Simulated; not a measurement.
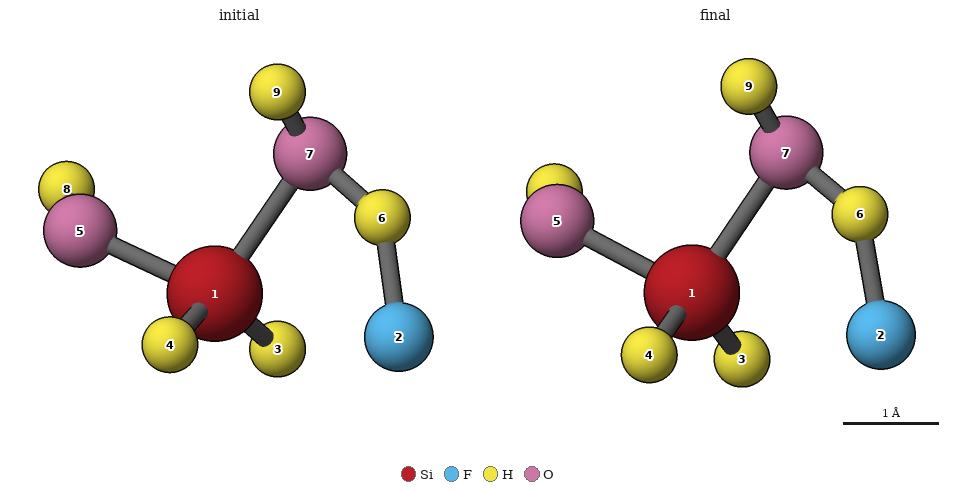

The structure of SiH5O2F before (left) and after (right) a constrained relaxation, at one scale.

Style: ball-and-stick. Shown at a tilt.

The reaction that was planned forms Si1–O7, F2–H6 and breaks Si1–F2, H6–O7 (atoms numbered from 1 in input order).

Level of theory: RKS PBE0-D4/def2-SVP.

The input:
```yaml
crystal:
  periodic: [false, false, false]
  atoms:
    - {symbol: Si, position_ang: [-0.489100, -0.178500, 0.293600]}
    - {symbol: F, position_ang: [1.051600, -1.749800, 0.399300]}
    - {symbol: H, position_ang: [-1.138200, -1.168600, -0.533800]}
    - {symbol: H, position_ang: [-0.183900, -0.109900, 1.699800]}
    - {symbol: O, position_ang: [-1.313300, 1.228400, 0.209000]}
    - {symbol: H, position_ang: [1.377400, -0.755800, -0.359800]}
    - {symbol: O, position_ang: [0.964500, 0.207200, -0.700200]}
    - {symbol: H, position_ang: [-1.748300, 1.554500, -0.573600]}
    - {symbol: H, position_ang: [1.479300, 0.972500, -0.434400]}
basis:
  gaussian: {orbitals: def2-SVP}
hamiltonian: {xc: pbe0, dispersion: d4}
relax: {f_tol: 0.04, max_steps: 150, escape_saddle: false, constraints: [{distance: [0, 6]}, {distance: [1, 5]}, {distance: [0, 1]}, {distance: [5, 6]}]}
```

Run as
```bash
dft run in.yaml --threads 3 --pin off --events-out ev --progress --plain --max-ram 6092MiB
```

Describe what moved and what it gained.

Over 7 geometry steps the energy falls by 11.3 kJ/mol. The largest force component left free by the constraints goes from 0.99 to 0.033 eV/Å. H3 moves most after the best rigid fit: 0.17 Å. By element the largest moves are H 0.17 Å, O 0.10 Å, F 0.10 Å, Si 0.03 Å. Near-neighbour distances that change, for instance: Si1–O5 1.633 → 1.675 Å, Si1–H3 1.444 → 1.478 Å, Si1–H4 1.441 → 1.473 Å, O5–H8 0.953 → 0.962 Å. Bond angles that change, for instance: Si1–O5–H8 124.6° → 116.1°, H3–Si1–H4 133.4° → 125.2°, H3–Si1–O7 101.1° → 108.9°.

Time and hardware: the PBE0-D4/def2-SVP run behind this (9 atoms in its input) needed 12 s of wall time on 3 threads of Intel Xeon at 2.3 GHz. The host was shared, so the time is rough. The program was a development build.
